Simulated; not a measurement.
# YCl3 bilayer (AB) in a perpendicular field, part 2 of 4

Wanted: the out-of-plane response of the YCl3 bilayer (AB). A positive field points along +c.

Plane-wave DFT, r2SCAN-D4, built-in PAW.

So far. Step 2 (Relaxing the slab): The lattice constant a goes from 7.168 to 6.874 Å.

### 3. Atoms held, field 0

A sawtooth potential applies the field, turning back in the middle of the vacuum. With the dipole correction the typed value is the field outside the slab. The induced dipole is small, so the SCF threshold is tight.

The cell differs from the one that the last finished run ended in (c 50.237 → 26.995 Å).

The input, input.yaml:

```yaml
crystal:
  lattice:
    - [6.8736903431, 0.0, 0.0]
    - [-3.4368451715, 5.9527904548, 0.0]
    - [0.0, 0.0, 26.9947934641]
  atoms:
    - { symbol: Cl, position: [0.6348824449, 4.31791e-05, 0.333397624] }
    - { symbol: Cl, position: [-4.31791e-05, 0.6348392658, 0.333397624] }
    - { symbol: Cl, position: [0.3651607342, 0.3651175551, 0.333397624] }
    - { symbol: "Y", position: [0.3333333333, 0.6666666667, 0.388250805] }
    - { symbol: "Y", position: [0.6666666667, 0.3333333333, 0.3883434029] }
    - { symbol: Cl, position: [0.3626571801, 5.15324e-05, 0.4428625161] }
    - { symbol: Cl, position: [-5.15324e-05, 0.3626056477, 0.4428625161] }
    - { symbol: Cl, position: [0.6373943523, 0.6373428199, 0.4428625161] }
    - { symbol: Cl, position: [0.3040094866, 0.3332818009, 0.5571374839] }
    - { symbol: Cl, position: [0.6667181991, 0.9707276857, 0.5571374839] }
    - { symbol: Cl, position: [0.0292723143, 0.6959905134, 0.5571374839] }
    - { symbol: "Y", position: [0.0, 0.0, 0.6116565971] }
    - { symbol: "Y", position: [0.3333333333, 0.6666666667, 0.611749195] }
    - { symbol: Cl, position: [0.0317842217, 0.3332901542, 0.666602376] }
    - { symbol: Cl, position: [0.6667098458, 0.6984940675, 0.666602376] }
    - { symbol: Cl, position: [0.3015059325, 0.9682157783, 0.666602376] }
kpoints:
  mp_grid: { grid: [6, 6, 1] }
  band_path:
    path: [[0, 0, 0], [0.5, 0, 0], [0.33333333, 0.33333333, 0], [0, 0, 0]]
    npoints: 16
hamiltonian:
  xc: r2scan
  dispersion: d4
scf:
  occupations: { method: fermi_dirac, width: 0.05 }
  convergence: { dr2_threshold: 1.0e-10 }
efield:
  axis: 3
  dipole_correction: true
  ramp_position: 0.97
  ramp_width: 0.06
  amplitude: 0
output:
  dos: { projected: true, e_range: [-6, 5] }
  bader: true
  write_potential: true
  write_density: true
  volumetric_format: npy
  elf: true
```

On the command line:

```console
dft run input.yaml --threads 4 --pin off --max-ram 12288MiB --backend cpu --events-out ev --progress --plain --runs-dir out
```

Numbers of over 12 decimals in the logs are rounded to 6 here.

The log of the run:

```text
[...]
Crystal: 16 atoms, lattice volume = 1104.563 Å³
Basis set: ecut = 500 eV, 28155 PW (Γ), exchange–correlation on 216×216×800 points (64 copies of the dense FFT grid, shifted against one another)
Bands: 80, of which v1, the nominal top of the filled ones, is band 64 counted from 1 (63 counted from 0)
Symmetry: 3 space group operations
k-points: 8 of 36 (time reversal used)
[...]
SCF iter   1: F=—  HF=-28483.868933 eV  |F-HF|=—  |Δ(HF+E_count)|=         —  Δρ=2.99e-3  dr2=9.50e-2  dr2_τ=9.03e-2  ethr=1.77e-3  p=-0.000 e·Å  D=-9.01e-12 V/Å  ΔV_dip=0.00 eV  dr2_dipole=2.44e-8  V_vac-E_F(+/−)=5.83/5.83 eV  ⟨swp⟩=7.6  Hψ=2862  notcnv=0
efield: sawtooth ramp at fractional position 0.9700 (set: `efield.ramp_position`, or a place that a band, a saddle search or an elastic batch's reference lends), width 0.0600; the density the first Hamiltonian is built on has a dipole p = -0.000 e·Å; the dipole correction subtracts the counter field D = -9.01e-12 V/Å, which shifts the + side's vacuum level by +0.00 eV against the − side's; the planar-averaged density in the ramp window peaks in size at 2.4e-6 e/Å³
[...]
SCF iter   2: F=—  HF=-28483.998092 eV  |F-HF|=—  |Δ(HF+E_count)|=   1.29e-1  Δρ=1.61e-3  dr2=1.99e-2  dr2_τ=9.83e-4  ethr=7.42e-5  p=-0.000 e·Å  D=-2.35e-5 V/Å  ΔV_dip=0.00 eV  dr2_dipole=1.48e-8  V_vac-E_F(+/−)=5.90/5.90 eV  ⟨swp⟩=2.4  Hψ=1280  notcnv=0  defer=70
[...]
SCF iter  10: F=-28483.995797 eV  HF=-28483.995797 eV  |F-HF|=2.55e-11  |Δ(HF+E_count)|=  8.99e-10  Δρ=1.34e-8  dr2=2.19e-12  dr2_τ=3.74e-13  ethr=1.00e-12  p=-0.000 e·Å  D=-1.89e-8 V/Å  ΔV_dip=0.00 eV  dr2_dipole=1.35e-14  V_vac-E_F(+/−)=5.93/5.93 eV  ⟨swp⟩=2.2  Hψ=1201  notcnv=0
SCF 1 converged in 10 iterations: F = -28483.995797 eV  dr2 = 2.19e-12
[...]
NSCF: frozen V_eff on 49 k-points
efield: sawtooth ramp at fractional position 0.9700 (kept from the solve that this one continues, or follows in the run), width 0.0600; the density the first Hamiltonian is built on has a dipole p = -0.000 e·Å; the dipole correction subtracts the counter field D = -1.89e-8 V/Å, which shifts the + side's vacuum level by +0.00 eV against the − side's; the planar-averaged density in the ramp window peaks in size at 4.6e-7 e/Å³
[...]
SCF converged after 10 iterations
Free energy (F): -28483.995797 eV
[...]
Internal energy: -28483.995797 eV  (E = F + TS)
E sigma→0 (E₀):  -28483.995797 eV
Fermi energy:    -1.790243 eV
Dipole field:    D = 0.000000 V/Å  (p = 0.000000 e·Å, saw-weighted, corrected)
Work function:   Φ+ = 5.9298 eV   Φ− = 5.9298 eV
Levels:          The Fermi level and band energies are counted from a zero that moves with the ramp; work functions are not
[...]
--- Band table (eV; the first three rows and the last of 8) ---
  k-point 0: bands = [... 60 lower, -4.6593, -4.6309, -4.6309, -4.6058, 1.4459, 1.4507, 1.5241, 1.5241, ... 12 higher]
  k-point 1: bands = [... 60 lower, -4.6904, -4.6640, -4.6524, -4.5466, 1.2815, 1.2994, 1.3228, 1.3425, ... 12 higher]
  k-point 2: bands = [... 60 lower, -4.6540, -4.6460, -4.6326, -4.5528, 1.0393, 1.0685, 1.1802, 1.2044, ... 12 higher]
  k-point 7: bands = [... 60 lower, -4.7097, -4.6378, -4.6378, -4.6197, 0.9416, 0.9792, 0.9792, 1.0085, ... 12 higher]
--- Bader charges: 16 sites ---
  site symbol  charge [e]  shift [e]
     0     Cl     -0.7277     0.0000
     1     Cl     -0.7277     0.0000
     2     Cl     -0.7277     0.0000
     3      Y      2.1838     0.0001
     4      Y      2.1839     0.0001
     5     Cl     -0.7282     0.0000
     6     Cl     -0.7282     0.0000
     7     Cl     -0.7282     0.0000
     8     Cl     -0.7282     0.0000
     9     Cl     -0.7282     0.0000
    10     Cl     -0.7282     0.0000
    11      Y      2.1839     0.0001
    12      Y      2.1838     0.0001
    13     Cl     -0.7277     0.0000
    14     Cl     -0.7277     0.0000
    15     Cl     -0.7277     0.0000
  estimated error of the sums over rays = 4.3e-4 e
```

The job ended after 5.1 min (4 threads of Arm Neoverse N1, shared host; peak memory 6.3 GiB).

The column dr2 measures how far the density is from self-consistency, as an energy; F and HF (Harris–Foulkes) agree once it is small.

This step gave:

```yaml
dipole_along_the_normal: 2.91e-7 e·Å
gap_along_the_path: 5.469 eV
smallest_direct_gap_along_the_path: 5.532 eV
ionisation_energy_upper_face: 8.679 eV
electron_affinity_upper_face: 3.210 eV
gap_the_smaller_of_path_and_mesh: 5.469 eV
```

Running mean over a fixed 2.6 Å (it still follows the layers) of the planar mean; the ramp of the sawtooth is left out. The electron's electrostatic potential energy less the Fermi level by z:

| z (Å) | electron's electrostatic potential energy less the Fermi level (eV) |
| --- | --- |
| 4 | 5.93 |
| 6 | 5.92 |
| 8 | 2.49 |
| 10 | -3.72 |
| 12 | -0.925 |
| 14 | 2.33 |
| 16 | -3.73 |
| 18 | -1.03 |
| 20 | 5.60 |
| 22 | 5.93 |

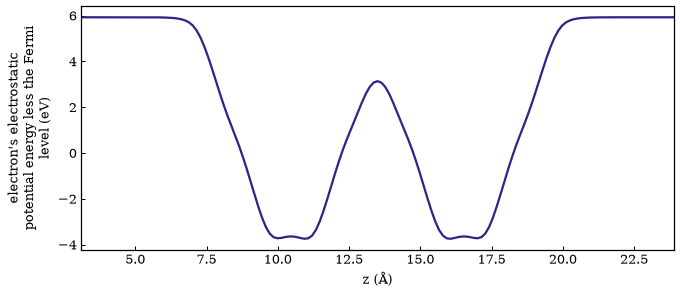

Electron's electrostatic potential energy less the Fermi level, plotted against z.

The density of states has structure finer than the step of the table below, so its rows give means over 0.5 eV, whole bins alone (the curve runs from -6 to 4.7 eV). Peaks (eV: height): -4.29: 74.9, -4.15: 98.6, -3.60: 57.7, -3.16: 58.8, -2.99: 58.3, -2.94: 97.7, -2.86: 137.

The density of states by energy, zero at the Fermi level of the run, which the smearing sets inside the gap; means over each step:

| energy (eV) | density of states (states/eV a cell) |
| --- | --- |
| -5.5 | 0 |
| -5.0 | 10.1 |
| -4.5 | 32.0 |
| -4.0 | 27.3 |
| -3.5 | 24.2 |
| -3.0 | 48.6 |
| -2.5 | 0.223 |
| -2.0 | 0 |
| -1.5 | 0 |
| -1.0 | 0 |
| -0.5 | 0 |
| 0.0 | 0 |
| 0.5 | 0 |
| 1.0 | 0 |
| 1.5 | 0 |
| 2.0 | 0 |
| 2.5 | 0.871 |
| 3.0 | 21.9 |
| 3.5 | 13.3 |
| 4.0 | 12.0 |

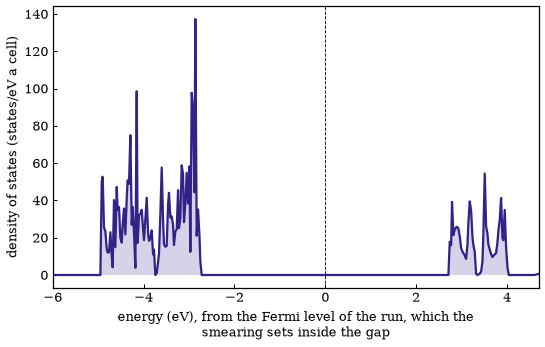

Density of states, plotted against energy.

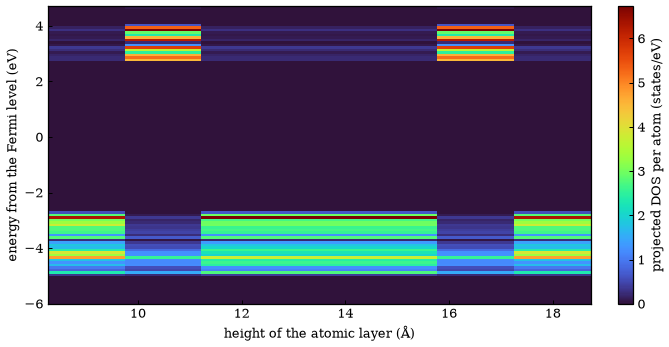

Projected DOS per atom over height of the atomic layer and energy from the Fermi level. Layers: Cl3 Y2 Cl3 Cl3 Y2 Cl3 from below.

Electronic bands along the path, in eV, zero at the Fermi level of the run, which the smearing sets inside the gap:

| point | band 61 | band 62 | band 63 | band 64 | band 65 | band 66 | band 67 | band 68 |
| --- | --- | --- | --- | --- | --- | --- | --- | --- |
| Γ | -2.87 | -2.84 | -2.84 | -2.82 | 3.24 | 3.24 | 3.31 | 3.31 |
| M | -2.84 | -2.84 | -2.81 | -2.81 | 2.72 | 2.75 | 2.92 | 2.95 |
| K | -2.92 | -2.85 | -2.85 | -2.83 | 2.73 | 2.77 | 2.77 | 2.80 |
| Γ | -2.87 | -2.84 | -2.84 | -2.82 | 3.24 | 3.24 | 3.31 | 3.31 |

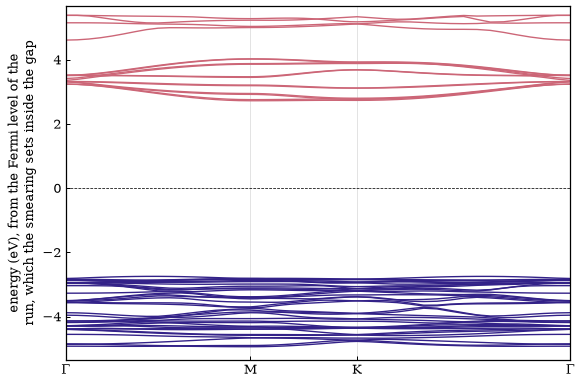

Electronic bands along the path; lines of filled and empty bands in two colours.

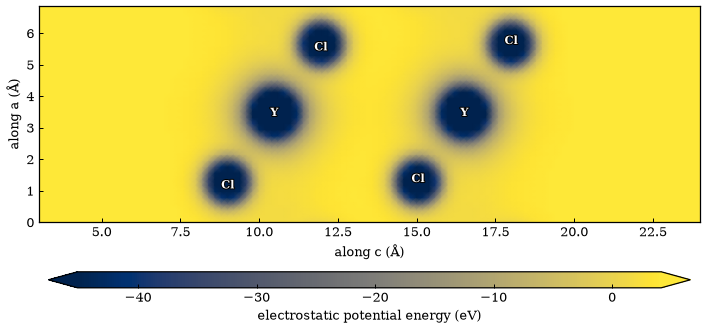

Electrostatic potential energy in the ca plane at fractional y = 0.667, with atoms of Cl and Y within 0.2 Å of it. With pseudopotentials it is smooth inside the atoms' cores, unlike the true potential. The map starts off the cell's origin, so that atoms lie inside it. The far vacuum is left out of the map.

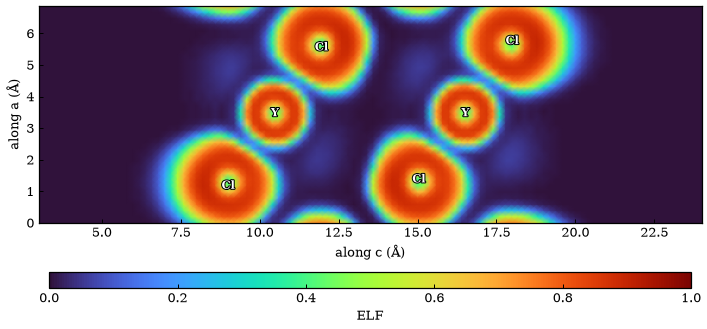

ELF in the ca plane at fractional y = 0.667, with atoms of Cl and Y within 0.2 Å of it. It is the smooth field of the valence electrons, not physical close to the nuclei. The map starts off the cell's origin, so that atoms lie inside it. The far vacuum is left out of the map.

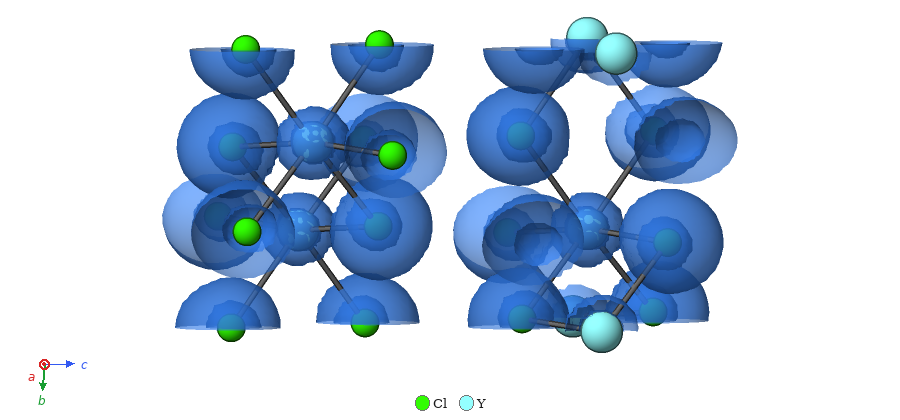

Surface of ELF = 0.82. Bonds to atoms that aren't drawn are left out.

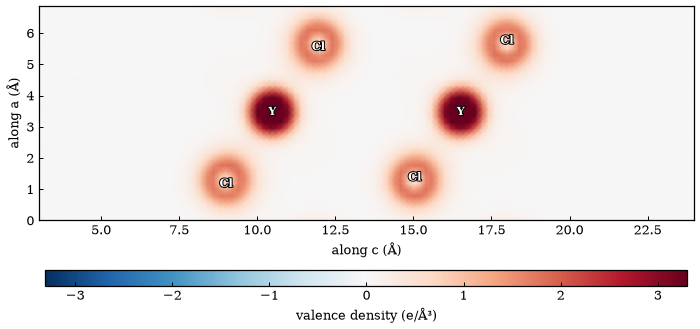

Valence density in the ca plane at fractional y = 0.667, with atoms of Cl and Y within 0.2 Å of it. It is the smooth field of the valence electrons, not physical close to the nuclei. The map starts off the cell's origin, so that atoms lie inside it. The far vacuum is left out of the map.

The gap is 5.47 eV, with the valence edge 8.68 eV and the conduction edge 3.21 eV under the upper vacuum level.

### 4. Single point, field 0.1 V/Å

Changes to input.yaml since step 3:

```diff
@@ -36,8 +36,6 @@
   dipole_correction: true
-  ramp_position: 0.97
-  ramp_width: 0.06
-  amplitude: 0
+  ramp_position: 0.9526
+  ramp_width: 0.0948
+  amplitude: 0.1
 output:
-  dos: { projected: true, e_range: [-6, 5] }
-  bader: true
   write_potential: true
@@ -45,2 +43 @@
   volumetric_format: npy
-  elf: true
```

The log of the run:

```text
[...]
Crystal: 16 atoms, lattice volume = 1104.563 Å³
Basis set: ecut = 500 eV, 28155 PW (Γ), exchange–correlation on 216×216×800 points (64 copies of the dense FFT grid, shifted against one another)
Bands: 80, of which v1, the nominal top of the filled ones, is band 64 counted from 1 (63 counted from 0)
Symmetry: 3 space group operations
k-points: 8 of 36 (time reversal used)
[...]
k-point 0: bands = [... 60 lower, -4.5908, -4.5786, -4.5390, -4.5390, 1.3321, 1.4097, 1.4097, 1.4647, ... 12 higher]
  k-point 1: bands = [... 60 lower, -4.6354, -4.6058, -4.5580, -4.4914, 1.1737, 1.2133, 1.3703, 1.4092, ... 12 higher]
  k-point 2: bands = [... 60 lower, -4.6455, -4.6158, -4.5313, -4.4784, 0.9363, 1.0710, 1.1744, 1.3072, ... 12 higher]
  k-point 7: bands = [... 60 lower, -4.7493, -4.5978, -4.5430, -4.5408, 0.8528, 0.8614, 1.0961, 1.0967, ... 12 higher]
[key lines of the parts left out:]
SCF converged after 11 iterations
Free energy (F): -28484.004184 eV
Fermi energy:    -1.796790 eV
Dipole field:    D = 0.027482 V/Å  (p = 0.167755 e·Å, saw-weighted, corrected)
```

Wall time 4.6 min (4 threads); peak memory 6 GiB; 18 min of CPU time.

The dipole is 0.168 e·Å, and the gap 5.305 eV.

### 5. Single point, field -0.1 V/Å

Changes to input.yaml since step 4:

```diff
@@ -38,3 +38,3 @@
   ramp_width: 0.0948
-  amplitude: 0.1
+  amplitude: -0.1
 output:
```

The log of the run:

```text
[...]
Crystal: 16 atoms, lattice volume = 1104.563 Å³
Basis set: ecut = 500 eV, 28155 PW (Γ), exchange–correlation on 216×216×800 points (64 copies of the dense FFT grid, shifted against one another)
Bands: 80, of which v1, the nominal top of the filled ones, is band 64 counted from 1 (63 counted from 0)
Symmetry: 3 space group operations
k-points: 8 of 36 (time reversal used)
[...]
k-point 0: bands = [... 60 lower, -4.5908, -4.5786, -4.5390, -4.5390, 1.3321, 1.4097, 1.4097, 1.4647, ... 12 higher]
  k-point 1: bands = [... 60 lower, -4.6354, -4.6058, -4.5580, -4.4914, 1.1737, 1.2133, 1.3703, 1.4092, ... 12 higher]
  k-point 2: bands = [... 60 lower, -4.6455, -4.6158, -4.5313, -4.4784, 0.9363, 1.0710, 1.1744, 1.3072, ... 12 higher]
  k-point 7: bands = [... 60 lower, -4.7493, -4.5978, -4.5430, -4.5408, 0.8528, 0.8614, 1.0961, 1.0967, ... 12 higher]
[key lines of the parts left out:]
SCF converged after 11 iterations
Free energy (F): -28484.004184 eV
Fermi energy:    -1.796790 eV
Dipole field:    D = -0.027482 V/Å  (p = -0.167755 e·Å, saw-weighted, corrected)
```

Elapsed: 4.6 min, on 4 threads; peak memory 6 GiB.

The dipole is -0.168 e·Å, and the gap 5.305 eV.

### 6. Single point, field 0.2 V/Å

Changes to input.yaml since step 5:

```diff
@@ -38,3 +38,3 @@
   ramp_width: 0.0948
-  amplitude: -0.1
+  amplitude: 0.2
 output:
```

The log of the run:

```text
[...]
Crystal: 16 atoms, lattice volume = 1104.563 Å³
Basis set: ecut = 500 eV, 28155 PW (Γ), exchange–correlation on 216×216×800 points (64 copies of the dense FFT grid, shifted against one another)
Bands: 80, of which v1, the nominal top of the filled ones, is band 64 counted from 1 (63 counted from 0)
Symmetry: 3 space group operations
k-points: 8 of 36 (time reversal used)
[...]
k-point 0: bands = [... 60 lower, -4.4927, -4.4927, -4.4069, -4.4069, 1.2140, 1.2917, 1.2917, 1.3509, ... 12 higher]
  k-point 1: bands = [... 60 lower, -4.5517, -4.5021, -4.4265, -4.3852, 1.0558, 1.0954, 1.2529, 1.4745, ... 12 higher]
  k-point 2: bands = [... 60 lower, -4.5632, -4.5010, -4.4031, -4.3661, 0.8188, 0.9543, 1.1947, 1.2903, ... 12 higher]
  k-point 7: bands = [... 60 lower, -4.6581, -4.4902, -4.4221, -4.4205, 0.7371, 0.7431, 1.0889, 1.2106, ... 12 higher]
[key lines of the parts left out:]
SCF converged after 11 iterations
Free energy (F): -28484.029349 eV
Fermi energy:    -1.797320 eV
Dipole field:    D = 0.054968 V/Å  (p = 0.335535 e·Å, saw-weighted, corrected)
```

It took 4.8 min on 4 threads; peak memory 6 GiB.

The dipole is 0.336 e·Å, and the gap 5.078 eV.

### 7. Single point, field -0.2 V/Å

Changes to input.yaml since step 6:

```diff
@@ -38,3 +38,3 @@
   ramp_width: 0.0948
-  amplitude: 0.2
+  amplitude: -0.2
 output:
```

The log of the run:

```text
[...]
Crystal: 16 atoms, lattice volume = 1104.563 Å³
Basis set: ecut = 500 eV, 28155 PW (Γ), exchange–correlation on 216×216×800 points (64 copies of the dense FFT grid, shifted against one another)
Bands: 80, of which v1, the nominal top of the filled ones, is band 64 counted from 1 (63 counted from 0)
Symmetry: 3 space group operations
k-points: 8 of 36 (time reversal used)
[...]
k-point 0: bands = [... 60 lower, -4.4927, -4.4927, -4.4069, -4.4069, 1.2140, 1.2917, 1.2917, 1.3509, ... 12 higher]
  k-point 1: bands = [... 60 lower, -4.5517, -4.5021, -4.4265, -4.3852, 1.0558, 1.0954, 1.2529, 1.4745, ... 12 higher]
  k-point 2: bands = [... 60 lower, -4.5632, -4.5010, -4.4031, -4.3661, 0.8188, 0.9543, 1.1947, 1.2903, ... 12 higher]
  k-point 7: bands = [... 60 lower, -4.6581, -4.4902, -4.4221, -4.4205, 0.7371, 0.7431, 1.0889, 1.2106, ... 12 higher]
[key lines of the parts left out:]
SCF converged after 11 iterations
Free energy (F): -28484.029349 eV
Fermi energy:    -1.797320 eV
Dipole field:    D = -0.054968 V/Å  (p = -0.335535 e·Å, saw-weighted, corrected)
```

It took 4.8 min on 4 threads; peak memory 6 GiB.

The dipole is -0.336 e·Å, and the gap 5.078 eV.

### 8. Single point, field 0.35 V/Å

Changes to input.yaml since step 7:

```diff
@@ -36,6 +36,8 @@
   dipole_correction: true
-  ramp_position: 0.9526
-  ramp_width: 0.0948
-  amplitude: -0.2
+  ramp_position: 0.9309
+  ramp_width: 0.1382
+  amplitude: 0.35
 output:
+  dos: { projected: true, e_range: [-6, 5] }
+  bader: true
   write_potential: true
@@ -43 +45,2 @@
   volumetric_format: npy
+  elf: true
```

The log of the run:

```text
[...]
Crystal: 16 atoms, lattice volume = 1104.563 Å³
Basis set: ecut = 500 eV, 28155 PW (Γ), exchange–correlation on 216×216×800 points (64 copies of the dense FFT grid, shifted against one another)
Bands: 80, of which v1, the nominal top of the filled ones, is band 64 counted from 1 (63 counted from 0)
Symmetry: 3 space group operations
k-points: 8 of 36 (time reversal used)
[...]
1     Cl     -0.7385     0.0000
     2     Cl     -0.7384     0.0000
     3      Y      2.1835     0.0001
     4      Y      2.1835     0.0001
     5     Cl     -0.7196     0.0000
     6     Cl     -0.7196     0.0000
     7     Cl     -0.7196     0.0000
[...]
12      Y      2.1834     0.0001
    13     Cl     -0.7168     0.0000
    14     Cl     -0.7168     0.0000
    15     Cl     -0.7168     0.0000
  estimated error of the sums over rays = 4.0e-4 e
[key lines of the parts left out:]
SCF converged after 11 iterations
Free energy (F): -28484.098561 eV
Fermi energy:    -1.790894 eV
Dipole field:    D = 0.096215 V/Å  (p = 0.587319 e·Å, saw-weighted, corrected)
```

Run time: 5.6 min. Hardware: 4 threads; peak memory 6.3 GiB.

The dipole is 0.587 e·Å, and the gap 4.704 eV.

(Continued in part 3 of 4.)

[Logs are printed without paths, hosts, clocks, repeated set-up lines and the standing remarks that a program may print on its own settings, such as how far it seeks lower states.]

[Hosts, paths, dates, database ids (printed as entryN), source tags and the programs' standing remarks are cut or masked in the printed files.]

[Maps of the electrostatic potential energy from the program leave out the sawtooth potential of an applied field or a dipole correction, so their vacuum need not be flat; planar profiles and work functions include it.]
